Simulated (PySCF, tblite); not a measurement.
# C₄H₁₁GeNO₂: geometry, infrared bands and NMR shifts

What infrared bands and NMR shifts should C₄H₁₁GeNO₂ (`C/C=C/[O][Ge@@H]([NH2])[O]C`) show?

Programs: tblite 0.8.0 and PySCF 2.14.0, with density-fitted response routines of our own. Each step states its level of theory. These are calculated values for one molecule in the gas phase, unless marked as measured. Atoms are numbered from 0 throughout.

### Step 1. The molecule as given

19 atoms, charge 0, multiplicity 1; geometry from: force field or distance geometry start.

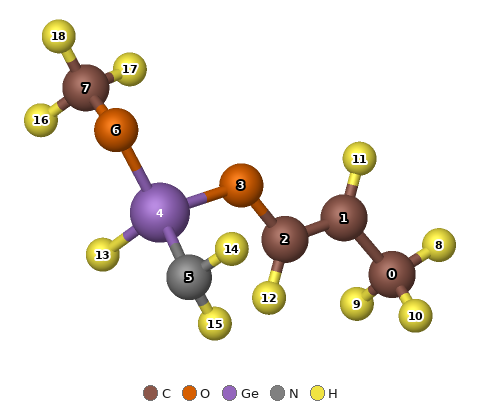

As it starts; carbon brown, oxygen orange, germanium purple, nitrogen grey, hydrogen yellow, atoms numbered; sticks join atoms by distance.

### Step 2. Geometry optimisation with GFN2-xTB

The job: settings as JSON, then the geometry in Å.

```
{"job": {"kind": "relax", "xc": "GFN2-xTB", "basis": "xTB"}, "charge": 0, "multiplicity": 1}
C      3.584500     0.654200    -0.182600
C      2.175900     0.857000     0.307400
C      1.198400     0.059600    -0.083800
O     -0.100600     0.276600     0.386200
Ge    -1.473000    -0.794400    -0.124200
N     -1.129700    -2.552700     0.375200
O     -2.996600    -0.234400     0.643900
C     -3.318700     1.017500     0.104400
H      4.251500     1.411400     0.276200
H      3.599400     0.771300    -1.281500
H      3.935800    -0.357700     0.091800
H      1.974400     1.648400     1.021700
H      1.378700    -0.737400    -0.780600
H     -1.607200    -0.728800    -1.677300
H     -0.939400    -2.526400     1.406900
H     -0.234500    -2.828400    -0.075200
H     -3.509100     0.939700    -0.991100
H     -2.536000     1.760700     0.315000
H     -4.263400     1.372900     0.578600
```

Run with:

```bash
$ OMP_NUM_THREADS=1 python probes_run.py task.json out
```

This one command runs all jobs of the session in turn.

Standard output:

```text
step      E/eV     max force
  0    -738.61074    1.390
  1    -738.73913    0.849
  2    -738.79417    0.579
  3    -738.82387    0.355
  4    -738.84093    0.383
  5    -738.85470    0.308
  6    -738.86807    0.318
  7    -738.88212    0.336
  8    -738.89491    0.337
  9    -738.90710    0.241
 10    -738.91441    0.205
 11    -738.91870    0.203
 12    -738.92270    0.189
 13    -738.92770    0.223
 14    -738.93409    0.221
 15    -738.94111    0.186
 16    -738.94738    0.178
 17    -738.95319    0.251
 18    -738.95944    0.310
 19    -738.96548    0.296
 20    -738.97075    0.205
 21    -738.97550    0.146
 22    -738.98018    0.176
 23    -738.98515    0.269
 24    -738.99015    0.266
 25    -738.99465    0.161
 26    -738.99879    0.144
 27    -739.00292    0.140
 28    -739.00688    0.176
 29    -739.00990    0.144
 30    -739.01202    0.126
 31    -739.01408    0.122
 32    -739.01663    0.159
 33    -739.01936    0.146
 34    -739.02150    0.121
 35    -739.02280    0.079
 36    -739.02372    0.120
 37    -739.02461    0.154
 38    -739.02548    0.100
 39    -739.02636    0.047
 40    -739.02700    0.076
 41    -739.02783    0.116
 42    -739.02866    0.106
 43    -739.02956    0.081
 44    -739.03057    0.087
 45    -739.03165    0.082
 46    -739.03259    0.083
 47    -739.03336    0.067
 48    -739.03410    0.068
 49    -739.03487    0.069
 50    -739.03556    0.073
 51    -739.03609    0.052
 52    -739.03656    0.062
 53    -739.03719    0.070
 54    -739.03818    0.101
 55    -739.03974    0.139
 56    -739.04137    0.175
 57    -739.04401    0.101
 58    -739.04641    0.116
 59    -739.04918    0.135
 60    -739.05142    0.112
 61    -739.05298    0.128
 62    -739.05428    0.180
 63    -739.05539    0.092
 64    -739.05684    0.091
 65    -739.05929    0.107
 66    -739.06150    0.199
 67    -739.06325    0.102
 68    -739.06499    0.154
 69    -739.06725    0.126
 70    -739.06899    0.194
 71    -739.07248    0.127
 72    -739.07700    0.103
 73    -739.07959    0.127
 74    -739.08264    0.190
 75    -739.08542    0.145
 76    -739.08639    0.396
 77    -739.09133    0.152
 78    -739.09306    0.117
 79    -739.09496    0.139
 80    -739.09591    0.088
 81    -739.09746    0.096
 82    -739.09894    0.122
 83    -739.10035    0.103
 84    -739.10180    0.079
 85    -739.10331    0.080
 86    -739.10452    0.078
 87    -739.10536    0.057
 88    -739.10598    0.051
 89    -739.10653    0.052
 90    -739.10702    0.049
 91    -739.10741    0.065
 92    -739.10780    0.048
 93    -739.10824    0.048
 94    -739.10900    0.061
 95    -739.10971    0.063
 96    -739.11078    0.058
 97    -739.11184    0.079
 98    -739.11294    0.085
 99    -739.11406    0.103
100    -739.11459    0.091
101    -739.11576    0.093
102    -739.11635    0.076
103    -739.11721    0.077
104    -739.11804    0.066
105    -739.11912    0.061
106    -739.11980    0.045
107    -739.12023    0.042
108    -739.12065    0.049
109    -739.12128    0.065
110    -739.12198    0.063
111    -739.12276    0.056
112    -739.12358    0.065
113    -739.12441    0.068
114    -739.12510    0.051
115    -739.12563    0.062
116    -739.12602    0.048
117    -739.12635    0.044
118    -739.12665    0.030
119    -739.12691    0.028
120    -739.12725    0.044
121    -739.12771    0.054
122    -739.12823    0.050
123    -739.12870    0.043
124    -739.12903    0.038
125    -739.12928    0.033
126    -739.12951    0.032
127    -739.12975    0.039
128    -739.13005    0.038
129    -739.13046    0.060
130    -739.13097    0.071
131    -739.13150    0.056
132    -739.13199    0.052
133    -739.13242    0.048
134    -739.13276    0.051
135    -739.13297    0.042
136    -739.13307    0.035
137    -739.13313    0.023
138    -739.13316    0.023
139    -739.13320    0.023
140    -739.13327    0.030
141    -739.13338    0.033
142    -739.13359    0.039
143    -739.13392    0.048
144    -739.13437    0.044
145    -739.13488    0.045
146    -739.13538    0.048
147    -739.13583    0.050
148    -739.13616    0.053
149    -739.13626    0.046
150    -739.13641    0.043
151    -739.13647    0.039
152    -739.13659    0.028
153    -739.13666    0.028
154    -739.13674    0.025
155    -739.13681    0.023
156    -739.13688    0.022
157    -739.13696    0.025
158    -739.13703    0.024
159    -739.13710    0.021
160    -739.13720    0.019
161    -739.13730    0.022
162    -739.13743    0.027
163    -739.13756    0.025
164    -739.13774    0.036
165    -739.13793    0.029
166    -739.13817    0.041
167    -739.13835    0.034
168    -739.13858    0.036
169    -739.13882    0.041
170    -739.13926    0.043
171    -739.13968    0.053
172    -739.14010    0.092
173    -739.13978    0.179
174    -739.14068    0.073
175    -739.14091    0.053
176    -739.14139    0.039
177    -739.14156    0.037
178    -739.14168    0.038
179    -739.14175    0.023
180    -739.14179    0.019
181    -739.14184    0.018
182    -739.14187    0.018
183    -739.14191    0.018
184    -739.14194    0.019
185    -739.14199    0.020
186    -739.14205    0.020
187    -739.14211    0.021
188    -739.14217    0.020
189    -739.14221    0.018
190    -739.14224    0.014
191    -739.14226    0.014
192    -739.14229    0.014
193    -739.14232    0.014
194    -739.14235    0.014
195    -739.14237    0.010
196    -739.14240    0.009
```

Along the way: (not every step is listed)

| step | energy from step 0 (eV) | largest force (eV/Å) |
| --- | --- | --- |
| 0 | 0.0000 | 1.3897 |
| 1 | -0.1284 | 0.8494 |
| 2 | -0.1834 | 0.5789 |
| 3 | -0.2131 | 0.3551 |
| 4 | -0.2302 | 0.3829 |
| 5 | -0.2440 | 0.3078 |
| 6 | -0.2573 | 0.3182 |
| 7 | -0.2714 | 0.3356 |
| 8 | -0.2842 | 0.3369 |
| 26 | -0.3881 | 0.1441 |
| 44 | -0.4198 | 0.0866 |
| 62 | -0.4435 | 0.1798 |
| 80 | -0.4852 | 0.0879 |
| 98 | -0.5022 | 0.0850 |
| 116 | -0.5153 | 0.0483 |
| 134 | -0.5220 | 0.0505 |
| 152 | -0.5258 | 0.0281 |
| 170 | -0.5285 | 0.0425 |
| 188 | -0.5314 | 0.0199 |
| 191 | -0.5315 | 0.0144 |
| 192 | -0.5316 | 0.0139 |
| 193 | -0.5316 | 0.0136 |
| 194 | -0.5316 | 0.0137 |
| 195 | -0.5316 | 0.0103 |
| 196 | -0.5317 | 0.0088 |

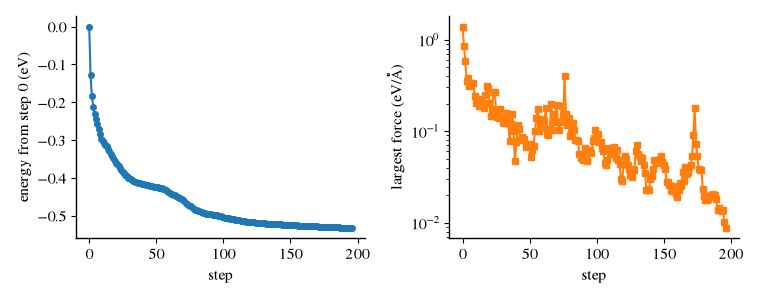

Energy and largest force along the relaxation.

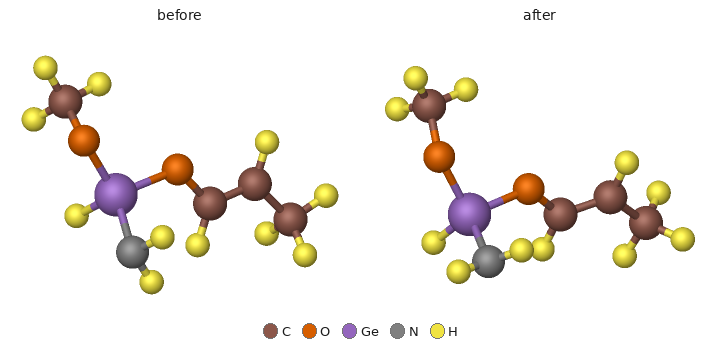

Before and after, at one scale.

Close pairs (by a distance rule), those that changed most:

| bond | before (Å) | after (Å) | change (Å) |
| --- | --- | --- | --- |
| Ge4–N5 | 1.860 | 1.805 | -0.054 |
| O3–Ge4 | 1.814 | 1.762 | -0.052 |
| Ge4–H13 | 1.560 | 1.510 | -0.050 |
| Ge4–O6 | 1.796 | 1.751 | -0.045 |
| N5–H14 | 1.049 | 1.010 | -0.039 |
| C2–O3 | 1.398 | 1.366 | -0.033 |
| N5–H15 | 1.039 | 1.012 | -0.027 |
| C7–H18 | 1.115 | 1.091 | -0.024 |

The end geometry stands in the next job.

### Step 3. Vibrational analysis with GFN2-xTB

The job: settings as JSON, then the geometry in Å.

```
{"job": {"kind": "ir", "xc": "GFN2-xTB", "basis": "xTB"}, "charge": 0, "multiplicity": 1}
C      3.614695     0.827399    -0.217718
C      2.218556     0.737902     0.301960
C      1.236791     0.123871    -0.337167
O     -0.035060     0.089644     0.159490
Ge    -1.353490    -0.976268    -0.321781
N     -1.120097    -2.602164     0.427338
O     -2.786356    -0.235422     0.360169
C     -3.170951     1.123777     0.273728
H      3.926225     1.868821    -0.291398
H      3.690646     0.367795    -1.199790
H      4.304134     0.323570     0.459215
H      2.020660     1.205869     1.255340
H      1.395187    -0.364235    -1.292502
H     -1.396438    -1.104199    -1.826108
H     -1.919236    -3.218818     0.393081
H     -0.780053    -2.580173     1.380693
H     -3.461933     1.387764    -0.744991
H     -2.364719     1.784724     0.594814
H     -4.028367     1.249393     0.936610
```

Standard output:

```text
mode    cm-1     km/mol
  1      26.2      2.17
  2      33.7      0.00
  3      54.6      1.12
  4      91.1      1.12
  5     100.1      1.03
  6     115.7      7.83
  7     156.4     27.78
  8     162.5      8.40
  9     176.6      4.27
 10     216.6     28.07
 11     270.4     19.28
 12     277.5     10.39
 13     283.6      4.43
 14     388.6     33.07
 15     478.7     66.22
 16     560.1    253.43
 17     612.9    168.87
 18     628.2    161.85
 19     645.2     34.60
 20     679.5    119.30
 21     727.5      6.86
 22     791.8    134.92
 23     952.9     13.81
 24     984.8     22.74
 25    1041.7      1.06
 26    1048.6    174.61
 27    1129.0      0.17
 28    1129.8      1.06
 29    1140.0     16.12
 30    1146.5    455.06
 31    1246.4     28.89
 32    1303.3      7.65
 33    1403.2      2.08
 34    1406.3      0.22
 35    1474.8     30.12
 36    1476.0     10.62
 37    1480.4      3.86
 38    1481.9      1.95
 39    1488.9      2.75
 40    1728.2     85.01
 41    1880.4    314.62
 42    2949.9     42.76
 43    2966.3     28.65
 44    2977.2     33.75
 45    2995.8     31.10
 46    3001.9     50.86
 47    3012.4     40.96
 48    3042.5     26.98
 49    3085.1     47.25
 50    3405.6      5.16
 51    3449.5      1.17
```

The strongest bands and the atoms that carry them (share of the mass-weighted mode):

| cm⁻¹ | km/mol | atoms |
| --- | --- | --- |
| 560 | 253.4 | N5 44 %, H15 21 %, H14 14 % |
| 613 | 168.9 | H13 36 %, O3 28 % |
| 628 | 161.8 | H13 63 %, N5 14 %, Ge4 12 % |
| 680 | 119.3 | H14 36 %, N5 31 %, H13 17 %, H15 10 % |
| 792 | 134.9 | H15 42 %, H14 30 %, H13 13 %, N5 13 % |
| 1049 | 174.6 | O6 49 %, C7 46 % |
| 1146 | 455.1 | C2 41 %, O3 37 % |
| 1880 | 314.6 | H13 98 % |

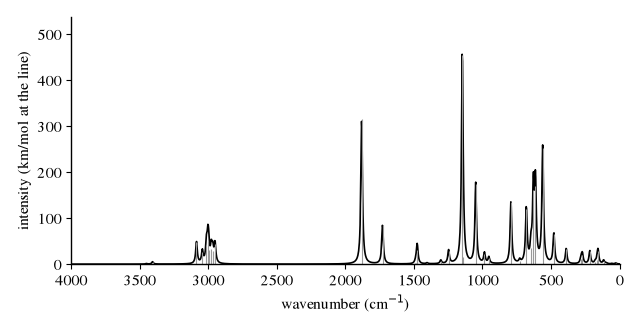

The infrared spectrum from these modes, unscaled. Lines are broadened to a width of 14 cm⁻¹ (Lorentzian).

### Step 4. Nuclear shieldings: PBE0/pcSseg-1

The job, as its differences from that of step 3:

```diff
@@ -1,2 +1,2 @@
-{"job": {"kind": "ir", "xc": "GFN2-xTB", "basis": "xTB"}, "charge": 0, "multiplicity": 1}
+{"job": {"kind": "nmr", "xc": "PBE0", "basis": "pcSseg-1"}, "charge": 0, "multiplicity": 1}
 C      3.614695     0.827399    -0.217718
```

Method: GIAO PBE0/pcSseg-1 NMR shielding, non-relativistic, gas phase.

Standard output:

```text
coarse grid: 70808 points
cycle   1  E = -2440.1062624475  dE =  2.979e-01  |g| = 1.306e+00  |ddm| = 3.969e+00
cycle   2  E = -2439.7913972574  dE =  3.149e-01  |g| = 1.845e+00  |ddm| = 2.027e+00
cycle   3  E = -2440.3191589611  dE = -5.278e-01  |g| = 2.363e-01  |ddm| = 1.439e+00
cycle   4  E = -2440.3276822415  dE = -8.523e-03  |g| = 9.482e-02  |ddm| = 2.009e-01
cycle   5  E = -2440.3291498085  dE = -1.468e-03  |g| = 2.294e-02  |ddm| = 7.990e-02
cycle   6  E = -2440.3292624507  dE = -1.126e-04  |g| = 7.861e-03  |ddm| = 2.260e-02
cycle   7  E = -2440.3292745405  dE = -1.209e-05  |g| = 2.402e-03  |ddm| = 6.822e-03
cycle   8  E = -2440.3292756054  dE = -1.065e-06  |g| = 6.471e-04  |ddm| = 1.970e-03
final grid: 150376 points
cycle   9  E = -2440.3293264855  dE =  7.181e-08  |g| = 9.901e-04  |ddm| = 1.523e-03
cycle  10  E = -2440.3293260988  dE =  3.867e-07  |g| = 1.739e-03  |ddm| = 1.898e-03
cycle  11  E = -2440.3293266667  dE = -5.679e-07  |g| = 1.430e-04  |ddm| = 1.230e-03
cycle  12  E = -2440.3293266707  dE = -4.051e-09  |g| = 1.665e-05  |ddm| = 1.075e-04
cycle  13  E = -2440.3293266708  dE = -5.457e-11  |g| = 6.538e-06  |ddm| = 1.929e-05
converged SCF energy = -2440.3293266708

GIAO shielding tensors (ppm)
atom      isotropic    diamagn.    paramagn.     s11        s22        s33       span
  0 C      171.226     246.327     -75.101    158.601    167.851    187.228     28.627
  1 C       75.993     257.966    -181.973    -24.449     97.415    155.013    179.462
  2 C       38.165     253.586    -215.421    -61.786     81.197     95.085    156.871
  3 O      214.338     408.447    -194.109    162.319    208.951    271.745    109.426
  4 Ge    1319.552    2758.722   -1439.170   1245.277   1350.160   1363.220    117.943
  5 N      243.740     319.491     -75.751    215.637    243.059    272.525     56.888
  6 O      299.068     403.810    -104.743    245.537    305.691    345.974    100.438
  7 C      131.360     243.922    -112.562    104.078    104.680    185.322     81.244
  8 H       29.932      26.986       2.946     25.458     27.740     36.599     11.141
  9 H       30.246      29.005       1.241     26.404     29.715     34.619      8.215
 10 H       29.906      27.019       2.886     25.374     27.824     36.519     11.146
 11 H       26.328      34.996      -8.668     23.584     25.121     30.281      6.697
 12 H       25.150      33.524      -8.374     21.743     23.088     30.619      8.875
 13 H       26.238      30.031      -3.793     20.099     20.432     38.182     18.084
 14 H       31.136      29.001       2.135     23.410     26.396     43.601     20.190
 15 H       31.060      33.135      -2.075     23.656     26.869     42.654     18.997
 16 H       27.965      29.359      -1.394     23.711     25.145     35.037     11.327
 17 H       27.651      31.984      -4.333     22.353     26.495     34.106     11.753
 18 H       27.734      27.947      -0.212     23.196     25.164     34.843     11.646
```

Wall time 38 s (1 thread of Intel Xeon 6975P-C, shared host); peak memory 1 GiB.

The references, computed at this level on geometries of the same kind, shield at (ppm): 1H TMS 31.72, 13C TMS 186.9, 15N NH3 267.7, 17O H2O 336.1, 73Ge GeMe4 1331. Their shielding less the atom's gives the shift. The references are single molecules in the gas phase, so shifts against H2O, NH3, PH3, H3PO4 or CFCl3 are not on the usual liquid scales and can be off by tens of ppm. Atoms listed in one row are averaged.

| atoms | environment | σ (ppm) | δ (ppm) |
| --- | --- | --- | --- |
| C2 | alkene carbon bearing oxygen | 38.2 | 148.8 |
| C1 | β carbon of an enol-ether or enamine type C=C | 76.0 | 110.9 |
| C7 | methyl carbon bonded to O | 131.4 | 55.6 |
| C0 | allylic methyl carbon | 171.2 | 15.7 |
| H12 | hydrogen on an alkene carbon bearing oxygen | 25.15 | 6.57 |
| H13 | hydrogen on a germanium bonded to N, 2 O | 26.24 | 5.48 |
| H11 | hydrogen on a β carbon of an enol-ether or enamine type C=C | 26.33 | 5.39 |
| H16, H17, H18 | hydrogen on a methyl carbon bonded to O | 27.78 | 3.93 |
| H8, H9, H10 | hydrogen on an allylic methyl carbon | 30.03 | 1.69 |
| H14, H15 | hydrogen on a nitrogen bonded to Ge | 31.10 | 0.62 |
| O3 | oxygen bonded to C, Ge | 214.3 | 121.7 |
| O6 | oxygen bonded to C, Ge | 299.1 | 37.0 |
| Ge4 | germanium bonded to N, 2 O, H | 1320 | 11 |
| N5 | nitrogen bonded to Ge, 2 H | 243.7 | 24.0 |

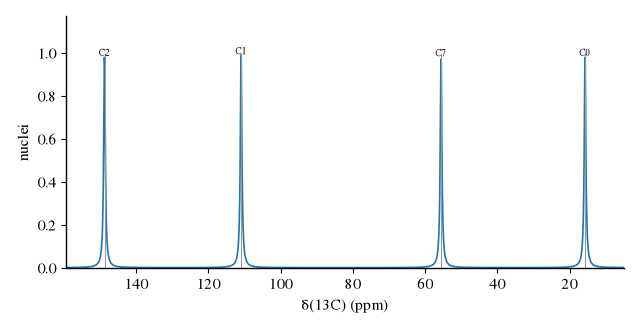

13C lines at the computed shifts, without couplings. Lines are broadened to a width of 0.53 ppm (Lorentzian).

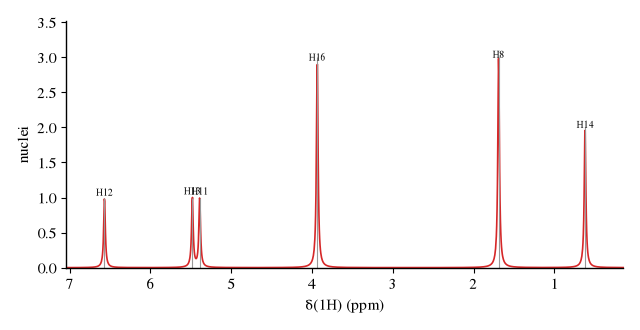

1H lines at the computed shifts, without couplings. Lines are broadened to a width of 0.02 ppm (Lorentzian).

The run also stored atomic charges by several schemes (e):

| atoms | Mulliken | IAO | Hirshfeld | ESP fit |
| --- | --- | --- | --- | --- |
| C0 | -0.22 | -0.42 | -0.12 | -0.43 |
| C1 | -0.28 | -0.20 | -0.08 | 0.01 |
| C2 | 0.19 | 0.04 | 0.00 | -0.20 |
| O3 | -0.70 | -0.58 | -0.22 | -0.37 |
| Ge4 | 1.22 | 1.28 | 0.54 | 1.10 |
| N5 | -0.66 | -0.82 | -0.32 | -1.06 |
| O6 | -0.73 | -0.63 | -0.26 | -0.55 |
| C7 | 0.00 | -0.20 | -0.04 | -0.03 |

ESP fit charges:

C0 -0.43; C1 0.01; C2 -0.20; O3 -0.37; Ge4 1.10; N5 -1.06; O6 -0.55; C7 -0.03; H8 0.12; H9 0.13; H10 0.13; H11 0.11; H12 0.18; H13 -0.13; H14 0.38; H15 0.39; H16 0.06; H17 0.06; H18 0.10

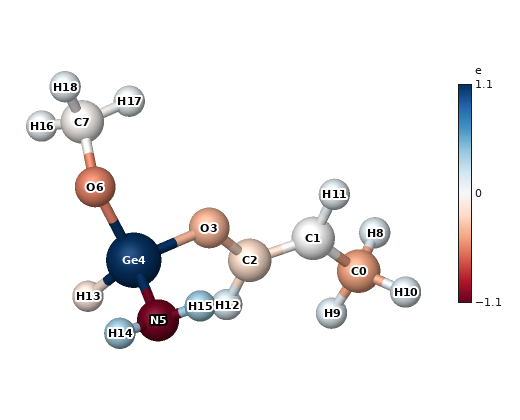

ESP fit charges, as colours on the atoms.

Mayer bond orders: C0–C1 1.06, C1–C2 1.87, C2–O3 0.96, O3–Ge4 0.74, Ge4–N5 1.02, Ge4–O6 0.85, O6–C7 0.90.

### Step 5. What came out

| quantity | value |
| --- | --- |
| strongest single infrared mode (GFN2-xTB) | 1146 cm⁻¹, 455 km/mol |
| zero-point energy (GFN2-xTB) | 90.5 kcal/mol |
| 13C shifts against TMS (PBE0/pcSseg-1) | 148.8, 110.9, 55.6, 15.7 ppm |
| 1H shifts against TMS (PBE0/pcSseg-1, means over atoms taken as alike) | 6.57, 5.48, 5.39, 3.93, 1.69, 0.62 ppm |
| 17O shifts against H2O (PBE0/pcSseg-1) | 121.7, 37.0 ppm |
| 73Ge shifts against GeMe4 (PBE0/pcSseg-1) | 11 ppm |
| 15N shifts against NH3 (PBE0/pcSseg-1) | 24.0 ppm |

In words: Over 196 steps the energy fell by 0.532 eV; of the close pairs, Ge4–N5 changed most, 1.860 to 1.805 Å. No mode is imaginary among the 51: a minimum at this level. The strongest single mode, at 1146 cm⁻¹, moves mainly C2 and O3. Unscaled tight-binding wavenumbers are off by several per cent, some by more. Its intensities can rank the bands wrongly. C2 (alkene carbon bearing oxygen) lies farthest downfield among carbon, at 148.8 ppm; an sp2 carbon further deshielded by the attached heteroatom. The most deshielded hydrogen is H12 (hydrogen on an alkene carbon bearing oxygen), at 6.57 ppm: olefinic region. At PBE0/pcSseg-1: The largest span, 179 ppm, is at C1, where the paramagnetic term is -182 ppm. Spin-orbit coupling is left out, which matters for shieldings and couplings at and beside the heavy atoms.
